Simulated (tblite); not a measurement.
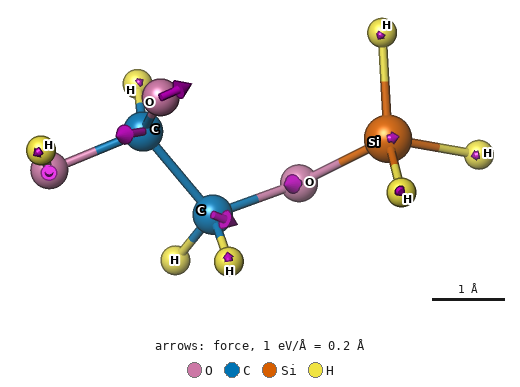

Starting geometry of C2H7O3Si (multiplicity 2) with the computed forces as purple arrows. A ball-and-stick model, seen at a tilt.

These are results of GFN2-xTB geometry optimisation, gas phase (tblite), not measurements. 

Is this structure relaxed? If not, where do the atoms go?

It isn't relaxed: the largest force vector, on a C atom, is 3.60 eV/Å. The final displacements have little in common with the starting forces (cosine between the two patterns 0.11). Over 101 geometry steps the energy falls by 33.5 kcal/mol. The largest move after the best rigid fit is that of an H atom, 1.17 Å. Largest moves by element: H 1.17 Å, O 1.12 Å, Si 0.77 Å, C 0.42 Å. Some distances before and after: O–Si 3.475 → 1.704 Å, C–Si 3.414 → 2.576 Å, H–Si 1.486 → 1.591 Å, C–O 1.431 → 1.375 Å. New bonds form, among them: O–Si (3.48 → 1.70 Å). Bond angles that change, for instance: O–Si–H 107.8° → 85.6°, H–Si–H 104.5° → 83.9°, H–Si–H 114.2° → 132.2°. Among other motions, torsion angles change about C–C by about 60°, C–O by about 55°, C–O by about 30°. Cost: 0.42 s on 1 thread of Arm Neoverse V2, with other jobs on the host.
